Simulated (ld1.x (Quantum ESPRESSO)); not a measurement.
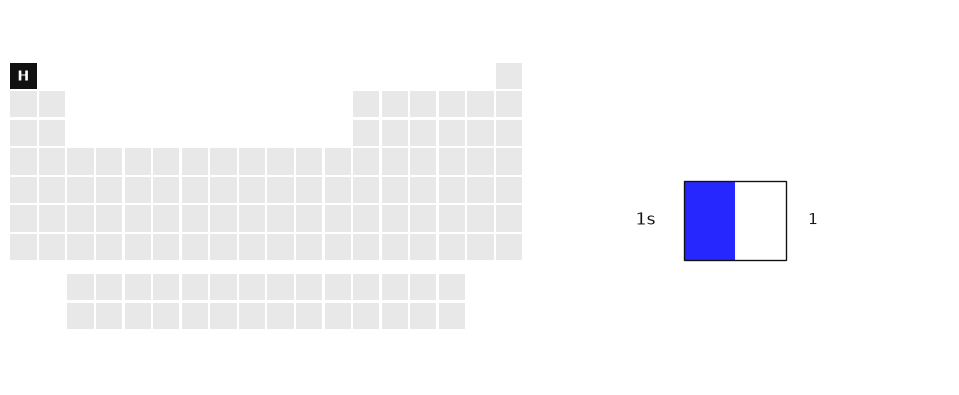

Figure 1. Left, the place of hydrogen in the periodic table; right, the valence shells of the reference configuration: a box for each of the 2l + 1 orbitals, shaded by the share of the shell that is filled, with the electron count at the right.

## H: pseudopotential generation

- system: hydrogen (H, Z = 1), core none, reference valence 1s1, valence charge 1.
- method: PAW potential, PBE, non-relativistic, made with ld1.x (Quantum ESPRESSO) 7.5

## Input
```
 &input
   title='H', zed=1., rel=0, dft='PBE', iswitch=3,
   config='1s1 2p-2',
   nld=2, rlderiv=1.40, eminld=-2.0, emaxld=5.0, deld=0.02
 /
 &inputp
   pseudotype=3, lpaw=.true., tm=.true., lloc=-2, rcloc=1.15,
   nlcc=.false.,
   which_augfun='PSQ', rmatch_augfun_nc=.true.,
   file_pseudopw='H.UPF', file_wfcaegen='ae.wfc', file_wfcncgen='nc.wfc', file_beta='beta', file_chi='chi', file_wfcusgen='us.wfc'
 /
3
1S  1  0   1.00   0.00  1.05  1.30  0.0
1S  1  0   0.00   1.35  1.05  1.30  0.0
2P  2  1  -2.00   0.30  0.95  0.95  0.0
 &test
   configts(1)='1s1'
 /
```

Hardware: 1 CPU thread, shared host.

Command:
```bash
ld1.x < H.in > H.out
```

## The program's output
```
     Program LD1 v.7.5
     --------------------------- All-electron run ----------------------------

     H

     atomic number is  1.00
     dft =PBE   lsd =0 sic =0 latt =0  beta=0.20 tr2=1.0E-14
     Exchange-correlation= PBE
                           (   1   4   3   4   0   0   0)
     mesh = 929 r(mesh) =  99.48432 a.u. xmin = -7.00 dx = 0.01250
     1 Ry =  13.60569312 eV

     n l     nl                  e(Ry)          e(Ha)          e(eV)
     1 0     1S 1( 1.00)        -0.4772        -0.2386        -6.4927

     final scf error:  5.2E-15 reached in  20 iterations

     Etot =      -0.917874 Ry,      -0.458937 Ha,     -12.488311 eV

     Ekin =       0.894488 Ry,       0.447244 Ha,      12.170134 eV
     Encl =      -1.889246 Ry,      -0.944623 Ha,     -25.704507 eV
     Eh   =       0.579617 Ry,       0.289809 Ha,       7.886098 eV
     Exc  =      -0.502733 Ry,      -0.251367 Ha,      -6.840036 eV

     normalization and overlap integrals

     s(1S/1S) =  1.000000  <r> =   1.6358  <r2> =    3.6635  r(max) =   1.0253

     ------------------------ End of All-electron run ------------------------

     --------------------- Generating PAW atomic setup --------------------

      Generating local potential from pseudized AE potential:
      Matching radius rcloc =   1.1500
      Enforcing V''(0)=0 (lloc=-2)

      Local pseudo, rcloc= 1.162 Estimated cut-off energy=    21.38 Ry

      Computing core charge for PAW:
      Integrated core pseudo-charge :   0.00
      Wfc-us  1S rcutus= 1.284  Estimated cut-off energy=    27.49 Ry
      Wfc-us  1S rcutus= 1.284  Estimated cut-off energy=    36.28 Ry

 %%%%%%%%%%%%%%%%%%%%%%%%%%%%%%%%%%%%%%%%%%%%%%%%%%%%%%%%%%%%%%%%%%%%%%%%%%%%%%
     Error in routine invmat (3):
     error in DGETRF
 %%%%%%%%%%%%%%%%%%%%%%%%%%%%%%%%%%%%%%%%%%%%%%%%%%%%%%%%%%%%%%%%%%%%%%%%%%%%%%

     stopping ...
```

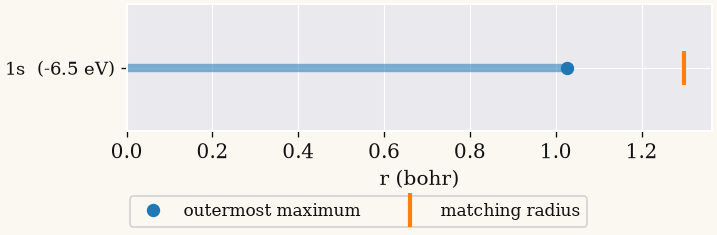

Figure 2. Outer shells of the all-electron reference atom: each bar runs from the outermost node (or the nucleus) to the outermost maximum of u(r); the tick is the radius chosen for the pseudo-wave. Shells without a tick have no pseudo-wave of their own. Levels, nodes and maxima are from ld1.x, non-relativistic.

- Radii against the shells: 1s: 1.30 bohr, outside the maximum.

## What the run reported

```
quantity                value
 outcome  ended with an error
```

## Diagnosis

The generator stopped with the message “invmat: error in DGETRF”. In words: the matrix B = ⟨φ|χ⟩ of the projectors is singular.

Run time: the calculation behind this lasted 0.03 s of wall time on one thread (processor not recorded).
